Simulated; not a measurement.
# Se on Li(100): change of the work function

How does Se on the bridge site change the work function of Li(100) as the layer fills?

Method: plane-wave DFT, PBE, built-in PAW, in the first sound run; inputs show where later runs differ.

### 1. The structure

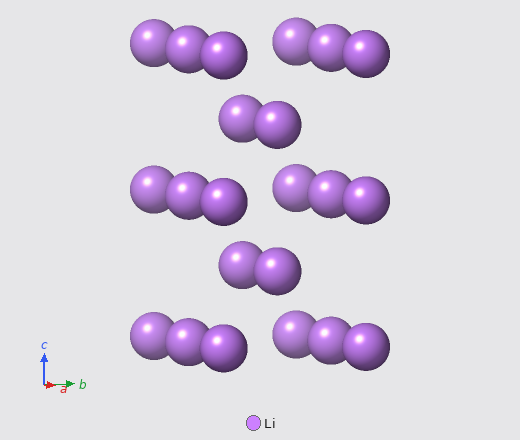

The starting structure, seen from the side, with the c axis up (lithium purple). 2×1×1 cells are drawn. Some periodic images of atoms are drawn too.

The cell holds 5 atoms: 5 Li. Its edges and angles: a = 3.490 Å, b = 3.490 Å, c = 24.980 Å, α = 90.0°, β = 90.0°, γ = 90.0°. Vacuum lies along c.

### 2. The clean slab

The bare slab comes first, as the zero from which every change is counted. The two lowest layers are held at bulk places and the upper ones relax. The dipole correction removes the false field that a one-sided slab makes across the periodic vacuum, so each face gets a flat vacuum level of its own.

Contents of input.yaml:

```yaml
crystal:
  lattice:
    - [3.49, 0.0, 0.0]
    - [0.0, 3.49, 0.0]
    - [0.0, 0.0, 24.98]
  atoms:
    - { symbol: Li, position: [0.0, 0.0, 0.3602882306] }
    - { symbol: Li, position: [0.5, 0.5, 0.4301441153] }
    - { symbol: Li, position: [0.0, 0.0, 0.5] }
    - { symbol: Li, position: [0.5, 0.5, 0.5698558847] }
    - { symbol: Li, position: [0.0, 0.0, 0.6397117694] }
kpoints:
  mp_grid: { grid: [9, 9, 1] }
hamiltonian:
  xc: pbe
scf:
  occupations: { method: fermi_dirac, width: 0.1 }
  convergence: { dr2_threshold: 1.0e-08 }
efield:
  axis: 3
  dipole_correction: true
  ramp_position: 0.97
  ramp_width: 0.06
relax:
  f_tol: 0.02
  max_steps: 60
  constraints: [{ sites: [0, 1] }]
output:
  write_potential: true
  write_density: true
  volumetric_format: npy
```

Run with:

```bash
$ dft run input.yaml --threads 4 --pin off --max-ram 6144MiB --backend cpu --events-out ev --progress --plain --runs-dir out
```

Numbers of over 12 decimals in the logs are rounded to 6 here.

Output:

```text
Engine: dft, aarch64-unknown-linux-gnu
Pseudopotentials: kind: paw
Pseudopotential: Li, paw, valence charge 3, recommended cutoff 420 eV (normal), Li.paw
Functional definition: PBE
  parameter kappa = 0.804
  parameter beta = 0.066725
  exchange = pbe_x(kappa = kappa, mu = beta*pi^2/3)
  correlation = pbe_c(beta = beta)
Crystal: 5 atoms, lattice volume = 304.259 Å³
Basis set: ecut = 420 eV, 5903 PW (Γ), exchange–correlation on 48×48×360 points (8 copies of the dense FFT grid, shifted against one another)
Bands: 13, of which v1, the nominal top of the filled ones, is band 8 counted from 1 (7 counted from 0)
Symmetry: 8 space group operations
k-points: 15 of 81
Non-local potential: Li, projectors of the file, l = 0: 3, l = 1: 2, l = 2: 1
PAW form: soft (Blöchl's): semilocal exchange-correlation on the pseudo side does not see the compensation charge
PAW one-centre angular grid: Li, 110 points (default); XC on 64 Gauss nodes
Initial density: superposition of atomic densities (neutral atoms: chi_scale 0, normalization atom), corrected by the library's trained network
Initial wavefunctions: pseudopotential atomic-orbital guess
Functional: x = pbe(κ = 0.804, μ = 0.219515), c = pbe(β = 0.066725)
SCF iter   1: F=—  HF=-1022.764617 eV  |F-HF|=—  |Δ(HF+E_count)|=         —  Δρ=4.85e-4  dr2=4.14e-3  ethr=1.77e-3  p=0.000 e·Å  D=8.57e-15 V/Å  ΔV_dip=-0.00 eV  dr2_dipole=6.47e-11  V_vac-E_F(+/−)=2.88/2.88 eV  ⟨swp⟩=7.4  Hψ=1396  notcnv=0
efield: sawtooth ramp at fractional position 0.9700 (set: `efield.ramp_position`, or a place that a band, a saddle search or an elastic batch's reference lends), width 0.0600; the density the first Hamiltonian is built on has a dipole p = 0.000 e·Å; the dipole correction subtracts the counter field D = 8.57e-15 V/Å, which shifts the + side's vacuum level by -0.00 eV against the − side's; the planar-averaged density in the ramp window peaks in size at 7.9e-6 e/Å³
preconditioner: auto → LDOS  [metal: Δε(μ)=0.122 eV  Ē_g=3.366 eV  σ=0.100 eV  W_gap=0.29  n_scr=12 (ndim 8)  ℏωp=4.8 eV  f_vac=0.528  D(μ)=2.30/eV (n_scr^D=8)  β→1.0]
SCF iter   2: F=—  HF=-1022.763820 eV  |F-HF|=—  |Δ(HF+E_count)|=   7.98e-4  Δρ=1.56e-4  dr2=1.49e-4  ethr=2.76e-5  p=0.000 e·Å  D=2.35e-6 V/Å  ΔV_dip=-0.00 eV  dr2_dipole=6.25e-10  V_vac-E_F(+/−)=2.96/2.96 eV  ⟨swp⟩=1.4  Hψ=333  notcnv=0
SCF iter   3: F=—  HF=-1022.763926 eV  |F-HF|=—  |Δ(HF+E_count)|=   1.06e-4  Δρ=3.93e-5  dr2=6.28e-6  ethr=9.93e-7  p=0.000 e·Å  D=3.03e-6 V/Å  ΔV_dip=-0.00 eV  dr2_dipole=5.12e-10  V_vac-E_F(+/−)=2.96/2.96 eV  ⟨swp⟩=2.0  Hψ=247  notcnv=0
SCF iter   4: F=—  HF=-1022.763880 eV  |F-HF|=—  |Δ(HF+E_count)|=   4.55e-5  Δρ=1.20e-5  dr2=8.05e-7  ethr=4.19e-8  p=0.000 e·Å  D=6.61e-7 V/Å  ΔV_dip=-0.00 eV  dr2_dipole=9.29e-13  V_vac-E_F(+/−)=2.96/2.96 eV  ⟨swp⟩=2.0  Hψ=240  notcnv=0
SCF iter   5: F=—  HF=-1022.763881 eV  |F-HF|=—  |Δ(HF+E_count)|=   9.77e-7  Δρ=2.33e-6  dr2=3.30e-8  ethr=5.37e-9  p=0.000 e·Å  D=2.49e-7 V/Å  ΔV_dip=-0.00 eV  dr2_dipole=6.47e-13  V_vac-E_F(+/−)=2.96/2.96 eV  ⟨swp⟩=1.7  Hψ=227  notcnv=0
SCF iter   6: F=-1022.763881 eV  HF=-1022.763881 eV  |F-HF|=1.07e-10  |Δ(HF+E_count)|=   5.61e-8  Δρ=2.42e-7  dr2=7.12e-10  ethr=6.67e-11  p=0.000 e·Å  D=9.75e-8 V/Å  ΔV_dip=-0.00 eV  dr2_dipole=3.15e-13  V_vac-E_F(+/−)=2.96/2.96 eV  ⟨swp⟩=7.1  Hψ=876  notcnv=0
SCF 1 converged in 6 iterations: F = -1022.763881 eV  dr2 = 7.12e-10
  greatest PAW one-centre occupation: 1.000 electrons in one spin orbital (limit 2), on the Li atom at site 0 (counted from 0), in its partial waves of l = 0
relax step   1: F+E_penalty+E_count = -1022.76388149 eV  Δ(F+E_penalty+E_count) = +0.000e0 eV  max|allowed force component| = 8.982e-2 eV/Å  Δτ_max = 0.0000 Å  (6 SCF iters, accepted)
Initial density: handed on by an earlier stage of this run
Initial wavefunctions: those handed on with the density
iter 1 solved again at ethr=1.38e-3 eV; its pass at ethr=3.10e-3 eV (dr2=2.07e-1 eV) is discarded
SCF iter   1: F=—  HF=-1022.787714 eV  |F-HF|=—  |Δ(HF+E_count)|=         —  Δρ=1.58e-3  dr2=2.10e-1  ethr=1.38e-3  p=-0.000 e·Å  D=-7.87e-8 V/Å  ΔV_dip=0.00 eV  dr2_dipole=4.27e-2  V_vac-E_F(+/−)=2.99/2.99 eV  ⟨swp⟩=1.0  Hψ=1072  notcnv=0
efield: sawtooth ramp at fractional position 0.9700 (set: `efield.ramp_position`, or a place that a band, a saddle search or an elastic batch's reference lends), width 0.0600; the density the first Hamiltonian is built on has a dipole p = -0.000 e·Å; the dipole correction subtracts the counter field D = -7.87e-8 V/Å, which shifts the + side's vacuum level by +0.00 eV against the − side's; the planar-averaged density in the ramp window peaks in size at 1.2e-6 e/Å³
preconditioner: auto → LDOS  [metal: Δε(μ)=0.051 eV  Ē_g=3.403 eV  σ=0.100 eV  W_gap=0.13  n_scr=12 (ndim 8)  ℏωp=4.8 eV  f_vac=0.538  D(μ)=2.12/eV (n_scr^D=8)  β→1.0]
SCF iter   2: F=—  HF=-1022.772866 eV  |F-HF|=—  |Δ(HF+E_count)|=   1.48e-2  Δρ=5.50e-4  dr2=1.63e-2  ethr=1.38e-3  p=0.007 e·Å  D=4.10e-3 V/Å  ΔV_dip=-0.10 eV  dr2_dipole=6.07e-3  V_vac-E_F(+/−)=2.85/2.95 eV  ⟨swp⟩=1.7  Hψ=217  notcnv=0
SCF iter   3: F=—  HF=-1022.772645 eV  |F-HF|=—  |Δ(HF+E_count)|=   2.21e-4  Δρ=1.15e-4  dr2=2.11e-4  ethr=1.09e-4  p=0.003 e·Å  D=1.69e-3 V/Å  ΔV_dip=-0.04 eV  dr2_dipole=8.09e-6  V_vac-E_F(+/−)=2.91/2.95 eV  ⟨swp⟩=1.5  Hψ=217  notcnv=0
SCF iter   4: F=—  HF=-1022.772670 eV  |F-HF|=—  |Δ(HF+E_count)|=   2.41e-5  Δρ=2.47e-5  dr2=1.95e-5  ethr=1.40e-6  p=0.002 e·Å  D=9.41e-4 V/Å  ΔV_dip=-0.02 eV  dr2_dipole=1.13e-5  V_vac-E_F(+/−)=2.93/2.95 eV  ⟨swp⟩=1.4  Hψ=211  notcnv=0
SCF iter   5: F=—  HF=-1022.772611 eV  |F-HF|=—  |Δ(HF+E_count)|=   5.84e-5  Δρ=6.81e-6  dr2=1.28e-6  ethr=1.30e-7  p=0.001 e·Å  D=5.32e-4 V/Å  ΔV_dip=-0.01 eV  dr2_dipole=2.89e-8  V_vac-E_F(+/−)=2.94/2.95 eV  ⟨swp⟩=1.7  Hψ=216  notcnv=0
SCF iter   6: F=—  HF=-1022.772617 eV  |F-HF|=—  |Δ(HF+E_count)|=   5.86e-6  Δρ=2.15e-6  dr2=4.38e-8  ethr=8.50e-9  p=0.001 e·Å  D=3.61e-4 V/Å  ΔV_dip=-0.01 eV  dr2_dipole=4.77e-13  V_vac-E_F(+/−)=2.94/2.95 eV  ⟨swp⟩=1.9  Hψ=226  notcnv=0
SCF iter   7: F=-1022.772617 eV  HF=-1022.772617 eV  |F-HF|=9.23e-10  |Δ(HF+E_count)|=   2.69e-8  Δρ=4.12e-7  dr2=1.67e-9  ethr=6.67e-11  p=0.001 e·Å  D=3.34e-4 V/Å  ΔV_dip=-0.01 eV  dr2_dipole=3.11e-10  V_vac-E_F(+/−)=2.94/2.95 eV  ⟨swp⟩=7.3  Hψ=878  notcnv=0
SCF 2 converged in 7 iterations: F = -1022.772617 eV  dr2 = 1.67e-9
relax step   2: F+E_penalty+E_count = -1022.77261700 eV  Δ(F+E_penalty+E_count) = -8.736e-3 eV  max|allowed force component| = 2.283e-2 eV/Å  Δτ_max = 0.1485 Å  (7 SCF iters, accepted)
iter 1 solved again at ethr=1.26e-3 eV; its pass at ethr=3.10e-3 eV (dr2=1.89e-1 eV) is discarded
SCF iter   1: F=—  HF=-1022.788658 eV  |F-HF|=—  |Δ(HF+E_count)|=         —  Δρ=1.57e-3  dr2=1.93e-1  ethr=1.26e-3  p=0.001 e·Å  D=3.34e-4 V/Å  ΔV_dip=-0.01 eV  dr2_dipole=3.59e-2  V_vac-E_F(+/−)=2.98/2.99 eV  ⟨swp⟩=1.0  Hψ=1077  notcnv=0
efield: sawtooth ramp at fractional position 0.9700 (set: `efield.ramp_position`, or a place that a band, a saddle search or an elastic batch's reference lends), width 0.0600; the density the first Hamiltonian is built on has a dipole p = 0.001 e·Å; the dipole correction subtracts the counter field D = 3.34e-4 V/Å, which shifts the + side's vacuum level by -0.01 eV against the − side's; the planar-averaged density in the ramp window peaks in size at 5.1e-7 e/Å³
preconditioner: auto → LDOS  [metal: Δε(μ)=0.113 eV  Ē_g=3.432 eV  σ=0.100 eV  W_gap=0.27  n_scr=12 (ndim 8)  ℏωp=4.8 eV  f_vac=0.546  D(μ)=2.04/eV (n_scr^D=8)  β→1.0]
SCF iter   2: F=—  HF=-1022.775438 eV  |F-HF|=—  |Δ(HF+E_count)|=   1.32e-2  Δρ=5.65e-4  dr2=1.85e-2  ethr=1.26e-3  p=0.008 e·Å  D=4.53e-3 V/Å  ΔV_dip=-0.11 eV  dr2_dipole=6.57e-3  V_vac-E_F(+/−)=2.82/2.93 eV  ⟨swp⟩=2.0  Hψ=239  notcnv=0
SCF iter   3: F=—  HF=-1022.775001 eV  |F-HF|=—  |Δ(HF+E_count)|=   4.38e-4  Δρ=1.18e-4  dr2=2.32e-4  ethr=1.24e-4  p=0.003 e·Å  D=1.52e-3 V/Å  ΔV_dip=-0.04 eV  dr2_dipole=8.15e-6  V_vac-E_F(+/−)=2.90/2.94 eV  ⟨swp⟩=1.7  Hψ=228  notcnv=0
SCF iter   4: F=—  HF=-1022.775039 eV  |F-HF|=—  |Δ(HF+E_count)|=   3.81e-5  Δρ=2.40e-5  dr2=1.97e-5  ethr=1.55e-6  p=0.001 e·Å  D=5.72e-4 V/Å  ΔV_dip=-0.01 eV  dr2_dipole=1.14e-5  V_vac-E_F(+/−)=2.92/2.93 eV  ⟨swp⟩=1.5  Hψ=221  notcnv=0
SCF iter   5: F=—  HF=-1022.774986 eV  |F-HF|=—  |Δ(HF+E_count)|=   5.29e-5  Δρ=6.72e-6  dr2=1.45e-6  ethr=1.31e-7  p=0.000 e·Å  D=9.46e-5 V/Å  ΔV_dip=-0.00 eV  dr2_dipole=2.56e-10  V_vac-E_F(+/−)=2.93/2.93 eV  ⟨swp⟩=1.9  Hψ=222  notcnv=0
SCF iter   6: F=—  HF=-1022.774989 eV  |F-HF|=—  |Δ(HF+E_count)|=   3.03e-6  Δρ=2.09e-6  dr2=4.33e-8  ethr=9.65e-9  p=-0.000 e·Å  D=-6.85e-5 V/Å  ΔV_dip=0.00 eV  dr2_dipole=1.25e-9  V_vac-E_F(+/−)=2.93/2.93 eV  ⟨swp⟩=1.8  Hψ=217  notcnv=0
SCF iter   7: F=-1022.774989 eV  HF=-1022.774989 eV  |F-HF|=1.15e-9  |Δ(HF+E_count)|=   2.30e-8  Δρ=3.69e-7  dr2=1.07e-9  ethr=6.67e-11  p=-0.000 e·Å  D=-8.29e-5 V/Å  ΔV_dip=0.00 eV  dr2_dipole=1.32e-10  V_vac-E_F(+/−)=2.94/2.93 eV  ⟨swp⟩=7.3  Hψ=867  notcnv=0
SCF 3 converged in 7 iterations: F = -1022.774989 eV  dr2 = 1.07e-9
relax step   3: F+E_penalty+E_count = -1022.77498886 eV  Δ(F+E_penalty+E_count) = -2.372e-3 eV  max|allowed force component| = 1.445e-2 eV/Å  Δτ_max = 0.1566 Å  (7 SCF iters, accepted)
SCF iter   1: F=—  HF=-1022.775792 eV  |F-HF|=—  |Δ(HF+E_count)|=         —  Δρ=3.05e-4  dr2=8.79e-3  ethr=3.95e-4  p=-0.000 e·Å  D=-8.29e-5 V/Å  ΔV_dip=0.00 eV  dr2_dipole=2.01e-3  V_vac-E_F(+/−)=2.93/2.93 eV  ⟨swp⟩=2.0  Hψ=543  notcnv=0
efield: sawtooth ramp at fractional position 0.9700 (set: `efield.ramp_position`, or a place that a band, a saddle search or an elastic batch's reference lends), width 0.0600; the density the first Hamiltonian is built on has a dipole p = -0.000 e·Å; the dipole correction subtracts the counter field D = -8.29e-5 V/Å, which shifts the + side's vacuum level by +0.00 eV against the − side's; the planar-averaged density in the ramp window peaks in size at 7.2e-7 e/Å³
preconditioner: auto → LDOS  [metal: Δε(μ)=0.102 eV  Ē_g=3.378 eV  σ=0.100 eV  W_gap=0.24  n_scr=12 (ndim 8)  ℏωp=4.8 eV  f_vac=0.540  D(μ)=2.19/eV (n_scr^D=8)  β→1.0]
SCF iter   2: F=—  HF=-1022.775226 eV  |F-HF|=—  |Δ(HF+E_count)|=   5.66e-4  Δρ=9.94e-5  dr2=3.13e-4  ethr=5.86e-5  p=-0.001 e·Å  D=-3.87e-4 V/Å  ΔV_dip=0.01 eV  dr2_dipole=9.34e-5  V_vac-E_F(+/−)=2.95/2.94 eV  ⟨swp⟩=1.0  Hψ=315  notcnv=0
SCF iter   3: F=—  HF=-1022.775237 eV  |F-HF|=—  |Δ(HF+E_count)|=   1.10e-5  Δρ=2.06e-5  dr2=9.80e-6  ethr=2.09e-6  p=-0.000 e·Å  D=-1.42e-4 V/Å  ΔV_dip=0.00 eV  dr2_dipole=1.11e-6  V_vac-E_F(+/−)=2.94/2.94 eV  ⟨swp⟩=1.1  Hψ=196  notcnv=0
SCF iter   4: F=—  HF=-1022.775187 eV  |F-HF|=—  |Δ(HF+E_count)|=   5.03e-5  Δρ=4.29e-6  dr2=4.20e-7  ethr=6.53e-8  p=-0.000 e·Å  D=-2.92e-5 V/Å  ΔV_dip=0.00 eV  dr2_dipole=2.17e-7  V_vac-E_F(+/−)=2.94/2.94 eV  ⟨swp⟩=1.8  Hψ=222  notcnv=0
SCF iter   5: F=—  HF=-1022.775187 eV  |F-HF|=—  |Δ(HF+E_count)|=   9.09e-8  Δρ=1.21e-6  dr2=3.38e-8  ethr=2.80e-9  p=0.000 e·Å  D=1.89e-5 V/Å  ΔV_dip=-0.00 eV  dr2_dipole=1.30e-11  V_vac-E_F(+/−)=2.94/2.94 eV  ⟨swp⟩=1.7  Hψ=211  notcnv=0
SCF iter   6: F=-1022.775187 eV  HF=-1022.775187 eV  |F-HF|=2.79e-10  |Δ(HF+E_count)|=   1.80e-8  Δρ=2.89e-7  dr2=1.26e-9  ethr=6.67e-11  p=0.000 e·Å  D=3.74e-5 V/Å  ΔV_dip=-0.00 eV  dr2_dipole=4.89e-13  V_vac-E_F(+/−)=2.94/2.94 eV  ⟨swp⟩=7.0  Hψ=852  notcnv=0
SCF 4 converged in 6 iterations: F = -1022.775187 eV  dr2 = 1.26e-9
relax step   4: F+E_penalty+E_count = -1022.77518701 eV  Δ(F+E_penalty+E_count) = -1.981e-4 eV  max|allowed force component| = 1.363e-3 eV/Å  Δτ_max = 0.0242 Å  (6 SCF iters, accepted)
NSCF: frozen V_eff on 15 k-points
the band table was solved once a step of the walk had ended and its energy, with any forces and stress, was formed, with the checks that follow a solve (1637 applications of the Hamiltonian). They found nothing against the state; the energy, forces and stress were not computed again (output.eigenvalues in the input reference)
SCF converged after 6 iterations
Free energy (F): -1022.775187 eV
Harris-Foulkes:  -1022.775187 eV  (|F-HF|=2.79e-10)
Internal energy: -1022.698957 eV  (E = F + TS)
E sigma→0 (E₀):  -1022.737072 eV
Entropy (-TS):   -0.076230 eV (-15.246 meV/atom)
Fermi energy:    -1.510455 eV
Dipole field:    D = 0.000038 V/Å  (p = 0.000064 e·Å, saw-weighted, corrected)
Work function:   Φ+ = 2.9356 eV   Φ− = 2.9366 eV
Levels:          The Fermi level and band energies are counted from a zero that moves with the ramp; work functions are not
--- Per-component energies (eV) ---
  E_band       = -497.269544
  E_kinetic    = 104.409889
  E_local      = -3774.530774  (includes V_loc(G=0)·N_el)
  E_nonlocal   = -166.368270
  E_hartree    = 1732.786539
  E_xc         = -49.152090
  E_vxc        = -63.233298  (∫ρ·V_xc dr)
  E_paw        = -104.988235  (= ΣΔE_a)
  E_vpaw       = -63.120026  (= ΣTr[D̂ρ^β])
  E_aug_tail   = 0.000082  (compensation charges beyond the density's cutoff)
  E_efield     = 0.000000  (sawtooth field / dipole correction)
  E_vefield    = 0.000071  (∫n·V_field dr)
  E_ewald      = 1235.143901
  E_smearing   = -0.076230  (= −TS)
  E_closure    = 0.000000  (closes the sum)
  Σ components = -1022.775187   (vs F -1022.775187, Δ=0.00e0)
--- Forces (eV/Å), atoms counted from 1 ---
  atom   1  Li     0.00000000     0.00000000    -0.00327139
  atom   2  Li    -0.00000000     0.00000000     0.00359595
  atom   3  Li     0.00000000     0.00000000    -0.00008080
  atom   4  Li     0.00000000     0.00000000     0.00112279
  atom   5  Li    -0.00000000     0.00000000    -0.00136344
  max |Σ_I F_I| component: 3.10e-6 eV/Å
--- Band table (eV; the first three rows and the last of 15) ---
  k-point 0: bands = [... 4 lower, -47.9658, -4.8208, -4.0306, -2.8147, -1.5134, -0.2722, 1.0872, 1.3114, ... 1 higher]
  k-point 1: bands = [... 4 lower, -47.9661, -4.7071, -3.9150, -2.6979, -1.3922, -0.1505, 1.2069, 1.4521, ... 1 higher]
  k-point 2: bands = [... 4 lower, -47.9669, -4.3649, -3.5692, -2.3551, -1.0560, 0.1153, 1.0995, 1.3871, ... 1 higher]
  k-point 14: bands = [... 4 lower, -47.9676, -1.4273, -1.0080, -0.4574, 0.0571, 0.8794, 1.6121, 1.6510, ... 1 higher]
--- Relaxed structure (4 steps of the walk, 4 accepted, 0 SCFs on fresh bases) ---
  F+E_penalty+E_count = -1022.77518701 eV   max|allowed force component| = 1.363e-3 eV/Å
  atoms:
    - { symbol: Li, position: [0.0, 0.0, 0.360288] }
    - { symbol: Li, position: [0.5, 0.5, 0.4301441153] }
    - { symbol: Li, position: [0, 0.0, 0.494940] }
    - { symbol: Li, position: [0.5, 0.5, 0.559756] }
    - { symbol: Li, position: [0, 0.0, 0.629883] }
```

Elapsed: 7.6 s, on 4 threads of Arm Neoverse N1, shared host; peak memory 0.45 GiB; 29 s of CPU time.

Step by step:

```
step  energy less that of the first step (eV)  largest force component (eV/Å)
   1                                   0.0000                          0.0898
   2                                  -0.0087                          0.0228
   3                                  -0.0111                          0.0145
   4                                  -0.0113                          0.0014
```

Forces are held to the 8 operations that the run works with; a distortion that breaks them can't arise in this run.

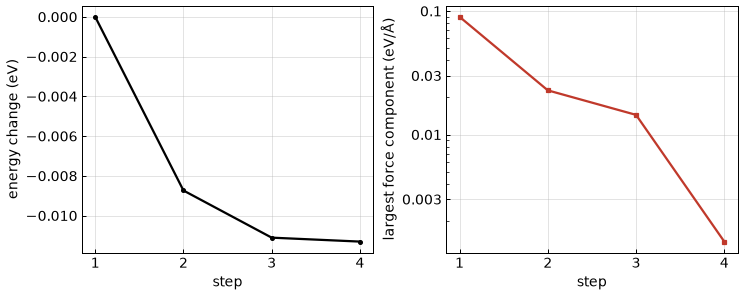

Energy and largest force along the relaxation.

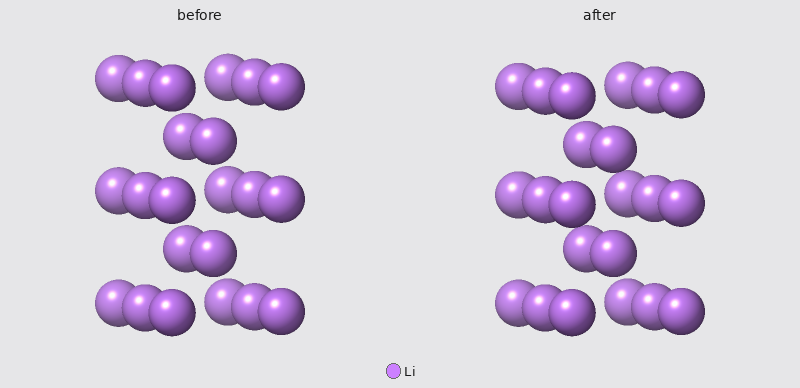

The structure before and after the relaxation, drawn at the same scale.

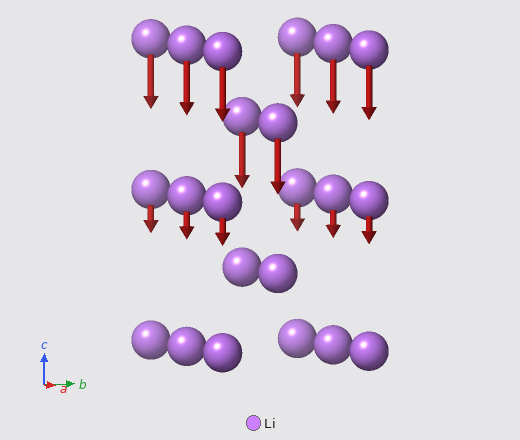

Displacements in the relaxation, exaggerated; the longest in the cell stands for 0.25 Å. 2×1×1 cells are drawn. Some periodic images of atoms are drawn too.

The atoms that moved most (Å):

```
atom     dx     dy      dz  length
 Li4  0.000  0.000  -0.252   0.252
 Li5  0.000  0.000  -0.246   0.246
 Li3  0.000  0.000  -0.126   0.126
```

This step gave:

```
energy at zero smearing   : -1022.7371 eV
work function, upper face : 2.936 eV
dipole along the normal   : 6.41e-5 e·Å
```

Running mean over 1.745 Å of the planar mean; the ramp of the sawtooth is left out. Electron's electrostatic potential energy less the Fermi level against z:

```
z (Å)  electron's electrostatic potential energy less the Fermi level (eV)
    4                                                                 2.94
    6                                                                 2.88
    8                                                                 1.00
   10                                                               -0.686
   12                                                               -0.794
   14                                                               -0.659
   16                                                               -0.613
   18                                                                 2.71
   20                                                                 2.93
```

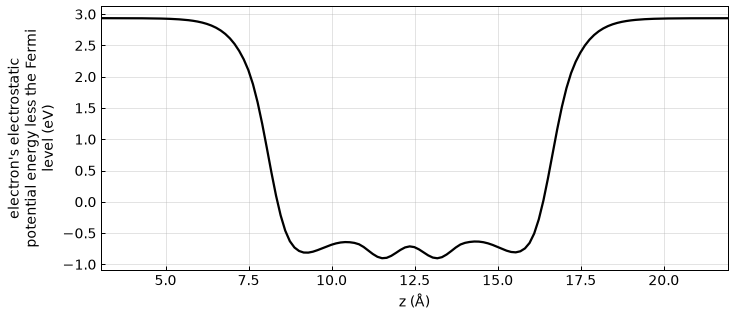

Electron's electrostatic potential energy less the Fermi level against z.

The relaxation took 4 steps and lowered the energy by 0.011 eV; the largest force on the free atoms ends at 0.0014 eV/Å.

The work function of the upper face is 2.94 eV.

(Continued in part 2 of 6.)

[Logs are printed without paths, hosts, clocks, repeated set-up lines and the standing remarks that a program may print on its own settings, such as how far it seeks lower states.]

[Hosts, paths, dates, database ids (printed as entryN), source tags and the programs' standing remarks are cut or masked in the printed files.]

[Maps of the electrostatic potential energy from the program leave out the sawtooth potential of an applied field or a dipole correction, so their vacuum need not be flat; planar profiles and work functions include it.]
